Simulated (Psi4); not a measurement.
# MP2/aug-cc-pVDZ (density fitting, density fitting for correlation, sweep point 4) run of H2O2 (hydrogen peroxide)

Aim: the vertical singlet–triplet gap of H2O2 (hydrogen peroxide) at MP2/aug-cc-pVDZ (density fitting, density fitting for correlation, sweep point 4), from 2 runs. The job is set up through a Python script.

Program for the calculation: Psi4 1.11.

## Step 1: Starting point

The species is H2O2 (4 atoms), meant as a singlet with charge 0. As SMILES, `OO`. The shape is that of a PBE0-D4/def2-TZVP optimisation.

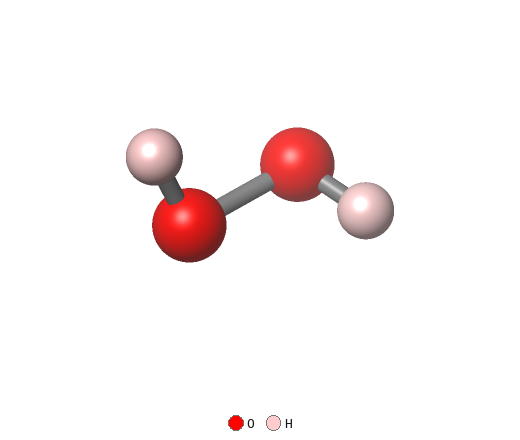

The structure, seen from a chosen angle (oxygen red, hydrogen pink).

## Step 2: A single-point energy at MP2/aug-cc-pVDZ (density fitting, density fitting for correlation, sweep point 4)

Input file calc.py:

```python
import psi4

psi4.set_memory('1600 MB')
psi4.set_num_threads(1)
psi4.set_output_file('psi4.out', False)

geom = psi4.geometry("""
0 1
O     -0.486800    -0.581100     0.030600
O      0.048300     0.728400     0.206900
H      0.186400    -1.117000     0.467400
H      0.252100     0.969800    -0.704900
symmetry c1
""")

psi4.set_options({
    'basis': 'aug-cc-pVDZ',
    'puream': True,
    'scf_type': 'df',
    'num_frozen_docc': 2,
})

e_tot, wfn = psi4.energy("mp2", return_wfn=True)
print(f'total energy {e_tot:.8f} hartree = {e_tot * 27.211386:.5f} eV')
for k, v in sorted(psi4.core.scalar_variables().items()):
    print(f'{k:45s} {v:18.10f}')
```

Launch:

```bash
$ python calc.py
```

psi4.out:

```text
[...]
  Running in c1 symmetry.
[...]
  Nuclear repulsion =   37.283118773714371
[...]
  Multiplicity = 1
[...]
  Nalpha       = 9
  Nbeta        = 9
[...]
    Number of basis functions: 64
[...]
   @DF-RHF iter   1:  -150.75323313273279   -7.45072e-01   5.06167e-03 DIIS/ADIIS
[...]
   @DF-RHF iter  11:  -150.80309770615628   -4.26326e-12   5.19958e-09 DIIS
[...]
    Orbital Energies [Eh]
    ---------------------
    Doubly Occupied:
       1A    -20.639943     2A    -20.639637     3A     -1.492526
       4A     -1.215714     5A     -0.723131     6A     -0.715972
       7A     -0.618475     8A     -0.517145     9A     -0.483048
[...]
  @DF-RHF Final Energy:  -150.80309770615628
   => Energetics <=
    Nuclear Repulsion Energy =             37.2831187737143708
    One-Electron Energy =                -282.0812501169629627
    Two-Electron Energy =                  93.9950336370923196
    Total Energy =                       -150.8030977061562794
[...]
 Multipole Moments:
 ------------------------------------------------------------------------------------
     Multipole            Electronic (a.u.)      Nuclear  (a.u.)        Total (a.u.)
 ------------------------------------------------------------------------------------
 L = 1.  Multiply by 2.5417464519 to convert [e a0] to [Debye]
 Dipole X            :         -0.1520044            0.7731780            0.6211736
 Dipole Y            :          0.0510632           -0.2596362           -0.2085730
 Dipole Z            :          0.0823413           -0.4187680           -0.3364267
 Magnitude           :                                                    0.7365747
[...]
```

The script printed:

```text
total energy -151.21689041 hartree = -4114.82117 eV
CURRENT CORRELATION ENERGY                         -0.4137927068
CURRENT ENERGY                                   -151.2168904130
CURRENT REFERENCE ENERGY                         -150.8030977062
CUSTOM SCS-MP2 CORRELATION ENERGY                  -0.4035675927
CUSTOM SCS-MP2 TOTAL ENERGY                      -151.2066652989
DD SOLVATION ENERGY                                 0.0000000000
HF KINETIC ENERGY                                 150.6001212220
HF POTENTIAL ENERGY                              -301.4032189282
HF TOTAL ENERGY                                  -150.8030977062
HF VIRIAL RATIO                                     2.0013477843
MP2 CORRELATION ENERGY                             -0.4137927068
MP2 DOUBLES ENERGY                                 -0.4137927068
MP2 OPPOSITE-SPIN CORRELATION ENERGY               -0.3065038736
MP2 SAME-SPIN CORRELATION ENERGY                   -0.1072888332
MP2 SINGLES ENERGY                                 -0.0000000000
MP2 TOTAL ENERGY                                 -151.2168904130
NUCLEAR REPULSION ENERGY                           37.2831187737
ONE-ELECTRON ENERGY                              -282.0812501170
PCM POLARIZATION ENERGY                             0.0000000000
PE ENERGY                                           0.0000000000
SCF ITERATION ENERGY                             -150.8030977062
SCF ITERATIONS                                     11.0000000000
SCF TOTAL ENERGY                                 -150.8030977062
SCS-MP2 CORRELATION ENERGY                         -0.4035675927
SCS-MP2 TOTAL ENERGY                             -151.2066652989
TWO-ELECTRON ENERGY                                93.9950336371
```

It took 1.9 s on 1 thread of AMD EPYC 7R43 (Zen 3), shared host; peak memory 0.2 GiB.

## Step 3: The triplet at the same level

Input file job.py:

```python
import psi4

psi4.set_memory('1600 MB')
psi4.set_num_threads(1)
psi4.core.set_output_file('run.log', False)

mol = psi4.geometry("""
0 3
O     -0.486800    -0.581100     0.030600
O      0.048300     0.728400     0.206900
H      0.186400    -1.117000     0.467400
H      0.252100     0.969800    -0.704900
symmetry c1
""")

psi4.set_options({
    'basis': 'aug-cc-pVDZ',
    'reference': 'uhf',
    'puream': True,
    'scf_type': 'df',
    'num_frozen_docc': 2,
    'maxiter': 150,
})

E, wfn = psi4.energy('mp2', molecule=mol, return_wfn=True)
print('E =', round(E, 9))
```

Launch:

```bash
$ python job.py
```

run.log:

```text
[...]
  Running in c1 symmetry.
[...]
  Nuclear repulsion =   37.283118773714371
[...]
  Multiplicity = 3
[...]
  Nalpha       = 10
  Nbeta        = 8
[...]
    Number of basis functions: 64
[...]
   @DF-UHF iter   1:  -150.54927743798245   -5.41116e-01   5.32991e-03 DIIS/ADIIS
[...]
   @DF-UHF iter  19:  -150.61632043801080    3.41061e-13   9.02986e-09 DIIS
[...]
   @S^2 Observed:                2.055738295E+00
[...]
    Orbital Energies [Eh]
    ---------------------
    Alpha Occupied:
       1A    -20.647423     2A    -20.647345     3A     -1.573175
       4A     -1.307140     5A     -0.815713     6A     -0.744062
       7A     -0.734470     8A     -0.577910     9A     -0.572055
      10A     -0.311604
    Alpha Virtual:
      11A      0.037001    12A      0.054141    13A      0.154897
      14A      0.161852    15A      0.207289    16A      0.220276
      17A      0.224879    18A      0.227976    19A      0.239337
      20A      0.283828    21A      0.347093    22A      0.412153
      23A      0.419290    24A      0.450647    25A      0.473111
[...]
  @DF-UHF Final Energy:  -150.61632043801080
   => Energetics <=
    Nuclear Repulsion Energy =             37.2831187737143708
    One-Electron Energy =                -281.9109630913133060
    Two-Electron Energy =                  94.0115238795881254
    Total Energy =                       -150.6163204380108027
  UHF NO Occupations:
  HONO-2 :    8  A 1.9800819
  HONO-1 :    9  A 1.0000000
[...]
 Multipole Moments:
 ------------------------------------------------------------------------------------
     Multipole            Electronic (a.u.)      Nuclear  (a.u.)        Total (a.u.)
 ------------------------------------------------------------------------------------
 L = 1.  Multiply by 2.5417464519 to convert [e a0] to [Debye]
 Dipole X            :         -0.2331420            0.7731780            0.5400360
 Dipole Y            :          0.0782923           -0.2596362           -0.1813439
 Dipole Z            :          0.1262802           -0.4187680           -0.2924878
 Magnitude           :                                                    0.6403699
[...]
```

Standard output:

```text
E = -151.014871033
```

Wall time 2.1 s (1 thread of AMD EPYC 7R43 (Zen 3), shared host); peak memory 0.2 GiB.

## Step 4: Outcome

At MP2/aug-cc-pVDZ (density fitting, density fitting for correlation, sweep point 4), 2 core orbitals frozen:

| quantity | value |
| --- | --- |
| singlet: total energy | -151.21689 Eh |
| singlet: HOMO energy (Hartree–Fock orbitals) | -13.14 eV |
| singlet: LUMO energy (Hartree–Fock orbitals) | 1.07 eV |
| singlet: HOMO–LUMO gap (Hartree–Fock orbitals) | 14.21 eV |
| singlet: correlation energy (2 core orbitals frozen) | -413.8 mEh |
| triplet: total energy | -151.01487 Eh |
| triplet: HOMO energy (Hartree–Fock orbitals) (highest over α and β) | -8.48 eV |
| triplet: LUMO energy (Hartree–Fock orbitals) (lowest over α and β) | 0.94 eV |
| triplet: correlation energy (2 core orbitals frozen) | -398.6 mEh |
| triplet: ⟨S²⟩ of the reference determinant | 2.056 |
| vertical energy of the triplet above the singlet | 5.497 eV |

**Reading.** At this shape the triplet lies 5.50 eV (530 kJ/mol) above the singlet.
